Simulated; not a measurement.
# LiS3: one candidate of a structure search

Aim: relax a trial structure of LiS3 and see where it ends.

Computed with an electronic-structure code (DFT PBE, scalar-relativistic, plane waves, PAW, unless a step's input says otherwise).

### Step 1. The system as given

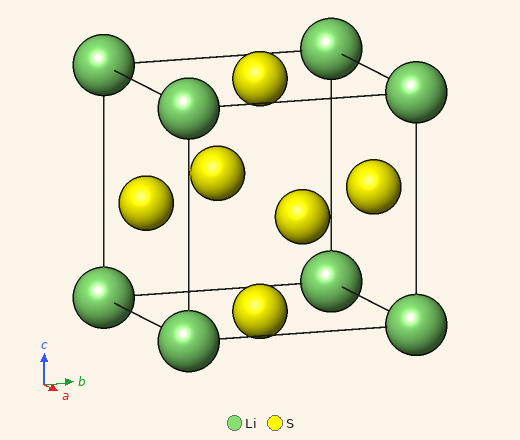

Start, viewed slightly off an axis; lithium green, sulfur yellow. Atoms on the faces are drawn again on the opposite ones.

Structure file:

```cif
data_structure
_symmetry_space_group_name_H-M 'P4/mmm'
_symmetry_Int_Tables_number 123
_cell_length_a 4.2989
_cell_length_b 4.2989
_cell_length_c 4.1936
_cell_angle_alpha 90.000
_cell_angle_beta 90.000
_cell_angle_gamma 90.000
_cell_volume 77.50
loop_
_atom_site_label
_atom_site_type_symbol
_atom_site_symmetry_multiplicity
_atom_site_Wyckoff_symbol
_atom_site_fract_x
_atom_site_fract_y
_atom_site_fract_z
_atom_site_occupancy
Li1 Li 1 a 0.00000 0.00000 0.00000 1
S1 S 2 e 0.00000 0.50000 0.50000 1
S2 S 1 c 0.50000 0.50000 0.00000 1
```

A structure generator made this guess: species swapped into a database cell of ZrCd3 (P4/mmm, No. 123), with Li on the Zr sites and S on the Cd sites. The dimensions are guesses.

### Step 2. Probe: one point on a coarse mesh

input.yaml reads:

```yaml
crystal:
  lattice:
    - [4.29887098, 0.0, 0.0]
    - [0.0, 4.29887098, 0.0]
    - [0.0, 0.0, 4.19361681]
  atoms:
    - { symbol: Li, position: [0.0, 0.0, 0.0] }
    - { symbol: S, position: [0.0, 0.5, 0.5] }
    - { symbol: S, position: [0.5, 0.0, 0.5] }
    - { symbol: S, position: [0.5, 0.5, 0.0] }
basis:
  ecutwfc: 420
kpoints:
  mp_grid: { grid: [4, 4, 4] }
hamiltonian:
  xc: pbe
scf:
  occupations: { method: gaussian, width: 0.1 }
  lower_state_search: "off"
output:
  forces: true
  stress: true
  eigenvalues: true
```

The run is started by

```console
$ dft run input.yaml --threads 1 --pin off --max-ram 2560MiB --backend cpu --events-out ev --progress --plain --runs-dir out
```

The log of the run, cut to the lines that bear on the results:

```text
Warning: RAYON_NUM_THREADS=1 ignored (pool sized by the plan → 1); use --threads N
[...]
Pseudopotentials: kind: paw
Pseudopotential: Li, paw, valence charge 3, recommended cutoff 420 eV (normal), Li.paw
Pseudopotential: S, paw, valence charge 6, recommended cutoff 420 eV (normal), S.paw
Functional definition: PBE
[...]
Crystal: 4 atoms, lattice volume = 77.499 Å³
Basis set: ecut = 420 eV, 1519 PW (Γ), exchange–correlation on 60×60×60 points (8 copies of the dense FFT grid, shifted against one another)
Bands: 15, of which v1, the nominal top of the filled ones, is band 11 counted from 1 (10 counted from 0)
Symmetry: 16 space group operations
Space group: P4/mmm (ITA 123), of the structure as read, at distance tolerance 4.3e-5 Å
[...]
Free energy (F): -2909.301403 eV
[...]
E sigma→0 (E₀):  -2909.289607 eV
Entropy (-TS):   -0.023593 eV (-5.898 meV/atom)
Fermi energy:    4.780679 eV
[...]
--- Forces (eV/Å), atoms counted from 1 ---
  atom   1  Li     0.00000000     0.00000000     0.00000000
  atom   2  S      0.00000000    -0.00000000     0.00000000
  atom   3  S     -0.00000000     0.00000000     0.00000000
  atom   4  S      0.00000000     0.00000000     0.00000000
[...]
--- Stress (GPa, compression-positive) ---
       -7.379029       0.000000       0.000000
        0.000000      -7.379029       0.000000
        0.000000       0.000000      -7.763690
  P = ⅓ Tr σ = -7.5072 GPa (-75.072 kbar)
--- Band table (eV; the first three rows and the last of 18) ---
  k-point 0: bands = ["-41.7021", "-9.4713", "-6.1809", "-6.0920", "0.3675", "0.3675", "0.5110", "4.0488", "4.0488", "4.0671", "5.7416", "5.7649", "5.7649", "7.6493", "11.4254"]
[...]
```

Wall time 1.2 s (1 thread of Arm Neoverse V2, shared host); peak memory 0.29 GiB.

From the probe: pressure -7.5 GPa, largest force 0.00 eV/Å, gap on this mesh none (metal). A guess like this is first relaxed loosely on the coarse mesh.

### Step 3. A loose first relaxation

input.yaml: that of step 2 with these lines changed.

```diff
@@ -23 +23,6 @@
   eigenvalues: true
+relax:
+  adjacent_minimum: "off"
+  f_tol: 0.04
+  max_steps: 70
+  cell: { stress_tol: 0.4 }
```

The run is started by

```console
$ dft run input.yaml --threads 1 --pin off --max-ram 2560MiB --backend cpu --events-out ev --progress --plain --runs-dir out
```

The log of the run:

```text
Warning: RAYON_NUM_THREADS=1 ignored (pool sized by the plan → 1); use --threads N
Engine: dft, aarch64-unknown-linux-gnu
[... 4 set-up lines as earlier in the session ...]
  parameter kappa = 0.804
  parameter beta = 0.06672455060314922
  exchange = pbe_x(kappa = kappa, mu = beta*pi^2/3)
  correlation = pbe_c(beta = beta)
Crystal: 4 atoms, lattice volume = 77.499 Å³
Basis set: ecut = 420 eV, 1519 PW (Γ), exchange–correlation on 60×60×60 points (8 copies of the dense FFT grid, shifted against one another)
Bands: 15, of which v1, the nominal top of the filled ones, is band 11 counted from 1 (10 counted from 0)
[... 2 set-up lines as earlier in the session ...]
k-points: 18 of 64
Non-local potential: Li, projectors of the file, l = 0: 3, l = 1: 2, l = 2: 1
Non-local potential: S, projectors of the file, l = 0: 2, l = 1: 2, l = 2: 2
PAW form: soft (Blöchl's): semilocal exchange-correlation on the pseudo side does not see the compensation charge
PAW one-centre angular grid: Li, 110 points (default); XC on 64 Gauss nodes
PAW one-centre angular grid: S, 110 points (default); XC on 64 Gauss nodes
Initial density: superposition of atomic densities (neutral atoms: chi_scale 0, normalization atom), corrected by the library's trained network
Initial wavefunctions: pseudopotential atomic-orbital guess
Functional: x = pbe(κ = 0.804, μ = 0.2195149727645171), c = pbe(β = 0.06672455060314922)
SCF iter   1: F=—  HF=-2909.307314 eV  |F-HF|=—  |Δ(HF+E_count)|=         —  Δρ=5.41e-3  dr2=2.08e-2  ethr=1.77e-3  ⟨swp⟩=6.3  Hψ=1460  notcnv=0
preconditioner: auto → Kerker (q_TF=auto, 2.195 Å⁻¹)  [metal: Δε(μ)=0.021 eV  Ē_g=8.509 eV  σ=0.100 eV  W_gap=0.12  n_scr=18 (ndim 8)  ℏωp=18.4 eV  f_vac=0.000  D(μ)=4.06/eV (n_scr^D=32)]
SCF iter   2: F=—  HF=-2909.302615 eV  |F-HF|=—  |Δ(HF+E_count)|=   4.70e-3  Δρ=2.62e-3  dr2=6.02e-3  ethr=9.91e-5  ⟨swp⟩=1.2  Hψ=418  notcnv=0
SCF iter   3: F=—  HF=-2909.301000 eV  |F-HF|=—  |Δ(HF+E_count)|=   1.61e-3  Δρ=4.61e-4  dr2=1.79e-4  ethr=2.86e-5  ⟨swp⟩=2.4  Hψ=444  notcnv=0
SCF iter   4: F=—  HF=-2909.300982 eV  |F-HF|=—  |Δ(HF+E_count)|=   1.79e-5  Δρ=1.43e-4  dr2=3.47e-5  ethr=8.52e-7  ⟨swp⟩=1.3  Hψ=301  notcnv=0
SCF iter   5: F=—  HF=-2909.301403 eV  |F-HF|=—  |Δ(HF+E_count)|=   4.21e-4  Δρ=3.78e-5  dr2=2.16e-6  ethr=1.65e-7  ⟨swp⟩=2.0  Hψ=436  notcnv=0
SCF iter   6: F=—  HF=-2909.301403 eV  |F-HF|=—  |Δ(HF+E_count)|=   5.95e-7  Δρ=1.12e-5  dr2=1.55e-7  ethr=1.03e-8  ⟨swp⟩=2.8  Hψ=473  notcnv=0
SCF iter   7: F=-2909.301403 eV  HF=-2909.301403 eV  |F-HF|=7.18e-10  |Δ(HF+E_count)|=   3.11e-8  Δρ=3.05e-6  dr2=1.04e-8  ethr=4.76e-10  ⟨swp⟩=5.1  Hψ=1051  notcnv=0
SCF 1 converged in 7 iterations: F = -2909.301403 eV  dr2 = 1.04e-8
relax step   1: F+E_penalty+E_count = -2909.30140349 eV  Δ(F+E_penalty+E_count) = +0.000e0 eV  max|allowed force component| = 2.662e-30 eV/Å  Δτ_max = 0.0000 Å  P = -7.507 GPa  Ω = 77.499 Å³  (7 SCF iters, dr2 threshold 1.00e-7 eV, accepted)
Crystal: 4 atoms, lattice volume = 67.083 Å³
Basis set: ecut = 420 eV, 1333 PW (Γ), exchange–correlation on 60×60×60 points (8 copies of the dense FFT grid, shifted against one another)
Initial density: handed on by an earlier stage of this run
Initial wavefunctions: those handed on with the density
iter 1 solved again at ethr=6.58e-5 eV; its pass at ethr=3.10e-3 eV (dr2=1.38e-2 eV) is discarded
SCF iter   1: F=—  HF=-2909.655537 eV  |F-HF|=—  |Δ(HF+E_count)|=         —  Δρ=2.79e-3  dr2=1.38e-2  ethr=6.58e-5  ⟨swp⟩=1.0  Hψ=1707  notcnv=0
preconditioner: auto → Kerker (q_TF=auto, 2.248 Å⁻¹)  [metal: Δε(μ)=0.047 eV  Ē_g=9.017 eV  σ=0.100 eV  W_gap=0.25  n_scr=18 (ndim 8)  ℏωp=19.8 eV  f_vac=0.000  D(μ)=3.12/eV (n_scr^D=26)]
SCF iter   2: F=—  HF=-2909.652467 eV  |F-HF|=—  |Δ(HF+E_count)|=   3.07e-3  Δρ=1.76e-3  dr2=5.86e-3  ethr=6.58e-5  ⟨swp⟩=1.0  Hψ=270  notcnv=0
SCF iter   3: F=—  HF=-2909.650501 eV  |F-HF|=—  |Δ(HF+E_count)|=   1.97e-3  Δρ=5.35e-4  dr2=3.36e-4  ethr=2.79e-5  ⟨swp⟩=2.2  Hψ=426  notcnv=0
SCF iter   4: F=—  HF=-2909.650703 eV  |F-HF|=—  |Δ(HF+E_count)|=   2.02e-4  Δρ=1.08e-4  dr2=1.07e-5  ethr=1.60e-6  ⟨swp⟩=2.2  Hψ=462  notcnv=0
SCF iter   5: F=—  HF=-2909.650707 eV  |F-HF|=—  |Δ(HF+E_count)|=   3.96e-6  Δρ=2.80e-5  dr2=8.06e-7  ethr=5.10e-8  ⟨swp⟩=2.1  Hψ=461  notcnv=0
SCF iter   6: F=-2909.650707 eV  HF=-2909.650707 eV  |F-HF|=1.41e-8  |Δ(HF+E_count)|=   2.54e-7  Δρ=6.56e-6  dr2=3.16e-8  ethr=1.90e-9  ⟨swp⟩=5.4  Hψ=1257  notcnv=0
SCF 2 converged in 6 iterations: F = -2909.650707 eV  dr2 = 3.16e-8
relax step   2: F+E_penalty+E_count = -2909.65070713 eV  Δ(F+E_penalty+E_count) = -3.493e-1 eV  max|allowed force component| = 2.058e-30 eV/Å  Δτ_max = 0.0000 Å  P = -2.450 GPa  Ω = 67.083 Å³  energy of the carried Pulay correction = +1.983e-4 eV  (6 SCF iters, dr2 threshold 4.00e-7 eV, accepted)
Crystal: 4 atoms, lattice volume = 62.980 Å³
Basis set: ecut = 420 eV, 1237 PW (Γ), exchange–correlation on 60×60×60 points (8 copies of the dense FFT grid, shifted against one another)
iter 1 solved again at ethr=5.48e-5 eV; its pass at ethr=3.10e-3 eV (dr2=1.15e-2 eV) is discarded
SCF iter   1: F=—  HF=-2909.673560 eV  |F-HF|=—  |Δ(HF+E_count)|=         —  Δρ=2.86e-3  dr2=1.15e-2  ethr=5.48e-5  ⟨swp⟩=1.0  Hψ=1678  notcnv=0
preconditioner: auto → Kerker (q_TF=auto, 2.272 Å⁻¹)  [metal: Δε(μ)=0.053 eV  Ē_g=9.288 eV  σ=0.100 eV  W_gap=0.28  n_scr=18 (ndim 8)  ℏωp=20.4 eV  f_vac=0.000  D(μ)=2.93/eV (n_scr^D=26)]
SCF iter   2: F=—  HF=-2909.671618 eV  |F-HF|=—  |Δ(HF+E_count)|=   1.94e-3  Δρ=1.45e-3  dr2=3.55e-3  ethr=5.45e-5  ⟨swp⟩=1.0  Hψ=270  notcnv=0
SCF iter   3: F=—  HF=-2909.670754 eV  |F-HF|=—  |Δ(HF+E_count)|=   8.64e-4  Δρ=4.01e-4  dr2=1.38e-4  ethr=1.69e-5  ⟨swp⟩=1.7  Hψ=378  notcnv=0
SCF iter   4: F=—  HF=-2909.670868 eV  |F-HF|=—  |Δ(HF+E_count)|=   1.14e-4  Δρ=7.63e-5  dr2=6.60e-6  ethr=6.55e-7  ⟨swp⟩=2.1  Hψ=439  notcnv=0
SCF iter   5: F=—  HF=-2909.670868 eV  |F-HF|=—  |Δ(HF+E_count)|=   2.11e-7  Δρ=2.42e-5  dr2=7.54e-7  ethr=3.14e-8  ⟨swp⟩=2.3  Hψ=451  notcnv=0
SCF iter   6: F=-2909.670868 eV  HF=-2909.670868 eV  |F-HF|=1.85e-9  |Δ(HF+E_count)|=   1.21e-8  Δρ=4.52e-6  dr2=1.50e-8  ethr=1.90e-9  ⟨swp⟩=5.2  Hψ=1197  notcnv=0
SCF 3 converged in 6 iterations: F = -2909.670868 eV  dr2 = 1.50e-8
relax step   3: F+E_penalty+E_count = -2909.67086774 eV  Δ(F+E_penalty+E_count) = -2.016e-2 eV  max|allowed force component| = 3.205e-30 eV/Å  Δτ_max = 0.0000 Å  P = +1.176 GPa  Ω = 62.980 Å³  energy of the carried Pulay correction = +2.848e-4 eV  (6 SCF iters, dr2 threshold 4.00e-7 eV, accepted)
[... from here on, the SCF cycles and remarks between the steps are left out ...]
relax step   4: F+E_penalty+E_count = -2909.67668496 eV  Δ(F+E_penalty+E_count) = -5.817e-3 eV  max|allowed force component| = 6.903e-30 eV/Å  Δτ_max = 0.0000 Å  P = +0.004 GPa  Ω = 64.154 Å³  energy of the carried Pulay correction = +2.599e-4 eV  (6 SCF iters, dr2 threshold 4.00e-7 eV, accepted)
relax step   5: F+E_penalty+E_count = -2909.68197743 eV  Δ(F+E_penalty+E_count) = -5.292e-3 eV  max|allowed force component| = 1.775e-30 eV/Å  Δτ_max = 0.0000 Å  P = -0.375 GPa  Ω = 64.526 Å³  energy of the carried Pulay correction = +2.527e-4 eV  (6 SCF iters, dr2 threshold 4.00e-7 eV, accepted)
relax step   6: F+E_penalty+E_count = -2909.69035877 eV  Δ(F+E_penalty+E_count) = -8.381e-3 eV  max|allowed force component| = 6.656e-31 eV/Å  Δτ_max = 0.0000 Å  P = -0.439 GPa  Ω = 64.559 Å³  energy of the carried Pulay correction = +2.528e-4 eV  (6 SCF iters, dr2 threshold 4.00e-7 eV, accepted)
relax step   7: F+E_penalty+E_count = -2909.73775121 eV  Δ(F+E_penalty+E_count) = -4.739e-2 eV  max|allowed force component| = 8.382e-31 eV/Å  Δτ_max = 0.0000 Å  P = -0.188 GPa  Ω = 64.010 Å³  energy of the carried Pulay correction = +2.668e-4 eV  (7 SCF iters, dr2 threshold 4.00e-7 eV, accepted)
relax step   8: F+E_penalty+E_count = -2909.86193096 eV  Δ(F+E_penalty+E_count) = -1.242e-1 eV  max|allowed force component| = 1.390e-29 eV/Å  Δτ_max = 0.0000 Å  P = +0.937 GPa  Ω = 62.936 Å³  energy of the carried Pulay correction = +2.924e-4 eV  (7 SCF iters, dr2 threshold 4.00e-7 eV, accepted)
relax step   9: F+E_penalty+E_count = -2910.03813528 eV  Δ(F+E_penalty+E_count) = -1.762e-1 eV  max|allowed force component| = 1.972e-30 eV/Å  Δτ_max = 0.0000 Å  P = -0.333 GPa  Ω = 63.227 Å³  energy of the carried Pulay correction = +2.891e-4 eV  (6 SCF iters, dr2 threshold 4.00e-7 eV, accepted)
relax step  10: F+E_penalty+E_count = -2910.18258415 eV  Δ(F+E_penalty+E_count) = -1.444e-1 eV  max|allowed force component| = 5.177e-30 eV/Å  Δτ_max = 0.0000 Å  P = +0.623 GPa  Ω = 61.597 Å³  energy of the carried Pulay correction = +3.270e-4 eV  (6 SCF iters, dr2 threshold 4.00e-7 eV, accepted)
relax step  11: F+E_penalty+E_count = -2910.14720464 eV  Δ(F+E_penalty+E_count) = +3.538e-2 eV  max|allowed force component| = 1.602e-30 eV/Å  Δτ_max = 0.0000 Å  P = +1.942 GPa  Ω = 60.399 Å³  energy of the carried Pulay correction = +3.562e-4 eV  (6 SCF iters, dr2 threshold 4.00e-7 eV, rejected (line search))
relax step  12: F+E_penalty+E_count = -2910.19187834 eV  Δ(F+E_penalty+E_count) = -9.294e-3 eV  max|allowed force component| = 3.131e-30 eV/Å  Δτ_max = 0.0000 Å  P = +0.888 GPa  Ω = 61.407 Å³  energy of the carried Pulay correction = +3.326e-4 eV  (7 SCF iters, accepted)
relax step  13: F+E_penalty+E_count = -2910.20303652 eV  Δ(F+E_penalty+E_count) = -1.116e-2 eV  max|allowed force component| = 1.381e-30 eV/Å  Δτ_max = 0.0000 Å  P = +0.091 GPa  Ω = 62.034 Å³  energy of the carried Pulay correction = +3.183e-4 eV  (6 SCF iters, dr2 threshold 4.00e-7 eV, accepted)
Basis set: ecut = 420 eV, 1185 PW (Γ), exchange–correlation on 64×64×40 points (8 copies of the dense FFT grid, shifted against one another)
Initial wavefunctions: pseudopotential atomic-orbital guess (no wavefunctions were taken with the density)
iter 1 solved again at ethr=1.57e-7 eV; its pass at ethr=3.10e-3 eV (dr2=3.29e-5 eV) is discarded
SCF iter   1: F=—  HF=-2910.202683 eV  |F-HF|=—  |Δ(HF+E_count)|=         —  Δρ=1.53e-4  dr2=5.29e-7  ethr=1.57e-7  ⟨swp⟩=3.2  Hψ=2235  notcnv=0
preconditioner: auto → none  [insulator: Δε(μ)=0.122 eV  Ē_g=9.478 eV  σ=0.100 eV  W_gap=0.58  n_scr=10 (ndim 8)  ℏωp=20.6 eV  f_vac=0.000  D(μ)=1.68/eV (n_scr^D=10)  ε∞_Penn≈5.7]
SCF iter   2: F=—  HF=-2910.203094 eV  |F-HF|=—  |Δ(HF+E_count)|=   4.10e-4  Δρ=7.67e-5  dr2=1.36e-7  ethr=2.52e-9  ⟨swp⟩=2.0  Hψ=455  notcnv=0
iter 3 did not close the SCF: its close was put off for the readings that it lacked (scf_convergence_deferred on its scf_iter line)
SCF iter   3: F=-2910.203124 eV  HF=-2910.203124 eV  |F-HF|=9.51e-10  |Δ(HF+E_count)|=   3.01e-5  Δρ=1.51e-6  dr2=4.71e-10  ethr=6.46e-10  ⟨swp⟩=2.0  Hψ=458  notcnv=0
iter 4 did not close the SCF: its close was put off for the readings that it lacked (scf_convergence_deferred on its scf_iter line)
SCF iter   4: F=-2910.203124 eV  HF=-2910.203124 eV  |F-HF|=1.99e-10  |Δ(HF+E_count)|=  8.46e-10  Δρ=5.35e-7  dr2=4.84e-11  ethr=2.24e-12  ⟨swp⟩=2.2  Hψ=444  notcnv=0
iter 5 did not close the SCF: its close was put off for the readings that it lacked (scf_convergence_deferred on its scf_iter line)
SCF iter   5: F=-2910.203124 eV  HF=-2910.203124 eV  |F-HF|=0.00e0  |Δ(HF+E_count)|=  2.11e-10  Δρ=4.27e-8  dr2=1.13e-12  ethr=1.00e-12  ⟨swp⟩=1.9  Hψ=397  notcnv=0
SCF iter   6: F=-2910.203124 eV  HF=-2910.203124 eV  |F-HF|=4.55e-13  |Δ(HF+E_count)|=  4.55e-13  Δρ=8.93e-9  dr2=7.62e-14  ethr=1.00e-12  ⟨swp⟩=1.3  Hψ=618  notcnv=0
SCF 14 converged in 6 iterations: F = -2910.203124 eV  dr2 = 7.62e-14
relax step  14: F+E_penalty+E_count = -2910.20312385 eV  Δ(F+E_penalty+E_count) = -8.732e-5 eV  max|allowed force component| = 1.676e-30 eV/Å  Δτ_max = 0.0000 Å  P = +0.104 GPa  Ω = 62.034 Å³  stress off target by 3.38e-1 GPa  SCF on the basis re-selected at this cell (its energy is not comparable with the rows above)  (6 SCF iters)
basis re-selected at this cell: Δ(F+E_penalty+E_count) = -8.732e-5 eV, ΔP = +0.013 GPa vs the last step (what re-selecting the basis moved, of the pressure what is left beyond the Pulay correction that the steps carried, after the strain that the cell walked since its last selection, with what the two solves' SCF thresholds leave and, on support functions, any second-order correction that the steps lacked; it is no measure of the basis error at this ecutwfc). The dense FFT grid was sized anew with the basis: this SCF ran on 32×32×20 points, the steps before it on 30×30×30, so part of this shift can come from that change (see relax.cell in the input reference). This SCF's stress stands 3.38e-1 GPa from its target on what of the cell is left free (relax.cell.stress_tol is 4.00e-1 GPa) and its largest allowed force component is 1.68e-30 eV/Å (relax.f_tol is 4.00e-2 eV/Å): within both
SCF converged after 6 iterations
Free energy (F): -2910.203124 eV
Harris-Foulkes:  -2910.203124 eV  (|F-HF|=4.55e-13)
Internal energy: -2910.194703 eV  (E = F + TS)
E sigma→0 (E₀):  -2910.198913 eV
Entropy (-TS):   -0.008421 eV (-2.105 meV/atom)
Fermi energy:    7.243555 eV
--- Per-component energies (eV) ---
  E_band       = -56.528727
  E_kinetic    = 335.303876
  E_local      = -325.038947  (includes V_loc(G=0)·N_el)
  E_nonlocal   = 54.761048
  E_hartree    = 89.546761
  E_xc         = -299.736383
  E_vxc        = -273.251733  (∫ρ·V_xc dr)
  E_paw        = -1821.372536  (= ΣΔE_a)
  E_vpaw       = -27.396518  (= ΣTr[D̂ρ^β])
  E_aug_tail   = 0.000022  (compensation charges beyond the density's cutoff)
  E_ewald      = -943.658544
  E_smearing   = -0.008421  (= −TS)
  E_closure    = -0.000000  (closes the sum)
  Σ components = -2910.203124   (vs F -2910.203124, Δ=0.00e0)
--- Forces (eV/Å), atoms counted from 1 ---
  atom   1  Li     0.00000000     0.00000000     0.00000000
  atom   2  S      0.00000000     0.00000000     0.00000000
  atom   3  S     -0.00000000    -0.00000000     0.00000000
  atom   4  S     -0.00000000    -0.00000000     0.00000000
  max |Σ_I F_I| component: 2.76e-30 eV/Å
--- Stress (GPa, compression-positive) ---
        0.325043       0.000000       0.000000
        0.000000       0.325043       0.000000
        0.000000       0.000000      -0.337734
  P = ⅓ Tr σ = 0.1041 GPa (1.041 kbar)
--- Band table (eV; the first three rows and the last of 18) ---
  k-point 0: bands = ["-38.5778", "-8.7149", "-5.1185", "-3.3019", "0.6005", "0.6005", "5.1864", "5.1864", "5.8348", "8.5053", "9.9149", "10.4467", "10.4467", "11.0868", "11.9836"]
  k-point 1: bands = ["-38.5731", "-7.8536", "-4.4933", "-3.4990", "1.5063", "1.5063", "3.1626", "5.4158", "5.7093", "5.7093", "6.9690", "8.2170", "8.2170", "11.4779", "12.9871"]
  k-point 2: bands = ["-38.5685", "-5.6143", "-5.4728", "-3.6335", "3.0555", "3.3971", "3.4808", "3.8703", "3.8703", "4.3070", "4.3070", "6.9536", "6.9536", "11.6556", "13.1602"]
  k-point 17: bands = ["-38.5684", "-5.0827", "-4.4615", "-4.4615", "-0.1039", "0.9070", "0.9070", "3.1971", "7.3615", "7.7989", "8.3847", "8.3847", "9.3292", "10.1491", "14.7409"]
--- Relaxed structure (13 steps of the walk, 12 accepted, 1 SCFs on fresh bases) ---
  F+E_penalty+E_count = -2910.20312385 eV   max|allowed force component| = 1.676e-30 eV/Å   (the final SCF, on the basis selected at the relaxed cell)
  cell:  # Å, volume = 62.0344 Å³
    - [4.588531902443494, 2.5244826685827874e-33, 0.0]
    - [4.4663924136464705e-33, 4.588531902443494, 0.0]
    - [0.0, 0.0, 2.946356651344945]
  atoms:
    - { symbol: Li, position: [9.361033116199777e-35, -7.853270757061915e-36, 0.0] }
    - { symbol: S, position: [-2.4666160930067103e-34, 0.5, 0.49999999999999994] }
    - { symbol: S, position: [0.5, -4.7579008068550126e-36, 0.49999999999999994] }
    - { symbol: S, position: [0.5, 0.5, 0.0] }
```

Wall time 18 s (1 thread of Arm Neoverse V2, shared host); peak memory 0.31 GiB.

The steps of the relaxation:

```csv
step,E - E(step 1) (eV/cell),largest force component (eV/Å),pressure (GPa),volume (Å³)
1,0.0000,0.0000,-7.51,77.50
2,-0.3493,0.0000,-2.45,67.08
3,-0.3695,0.0000,1.18,62.98
4,-0.3753,0.0000,0.00,64.15
5,-0.3806,0.0000,-0.38,64.53
6,-0.3890,0.0000,-0.44,64.56
7,-0.4363,0.0000,-0.19,64.01
8,-0.5605,0.0000,0.94,62.94
9,-0.7367,0.0000,-0.33,63.23
10,-0.8812,0.0000,0.62,61.60
11,-0.8458,0.0000,1.94,60.40
12,-0.8905,0.0000,0.89,61.41
13,-0.9016,0.0000,0.09,62.03
14,-0.9017,0.0000,0.10,62.03
```

Step 1 is the start. Step 14 repeats the geometry before it on a plane-wave basis chosen anew for that cell, so its energy need not be comparable with the rows above. Step 11 was tried and not accepted.

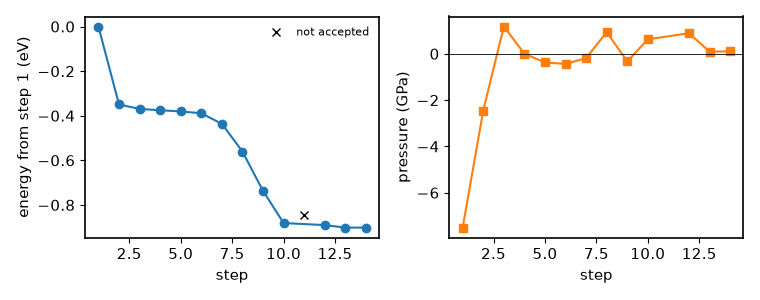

Energy and pressure along the relaxation.

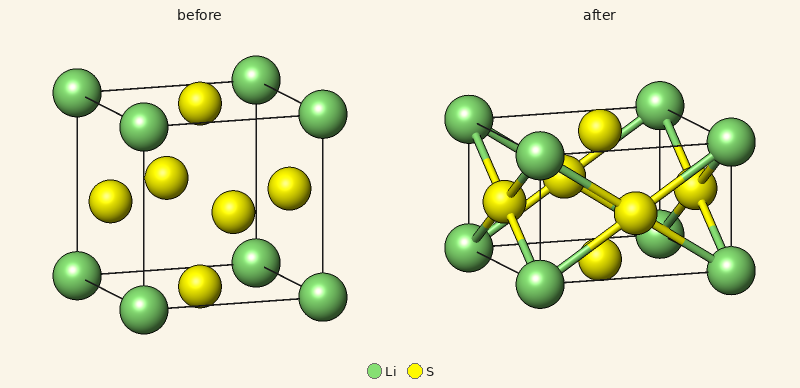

The structure before (left) and after (right) the relaxation, drawn at the same scale.

|  | before | after | change |
| --- | --- | --- | --- |
| a (Å) | 4.299 | 4.589 | +6.7 % |
| b (Å) | 4.299 | 4.589 | +6.7 % |
| c (Å) | 4.194 | 2.946 | -29.7 % |
| volume (Å³/atom) | 19.37 | 15.51 | -20.0 % |
| shortest distance (Å) | 3.003 | 2.727 | -9.2 % |
| space group (0.01 Å) | P4/mmm | P4/mmm | same |

Forces and stress were held to the start's 16 operations: a distortion of lower symmetry was not tested.

(Part 1 of 2 ends here.)
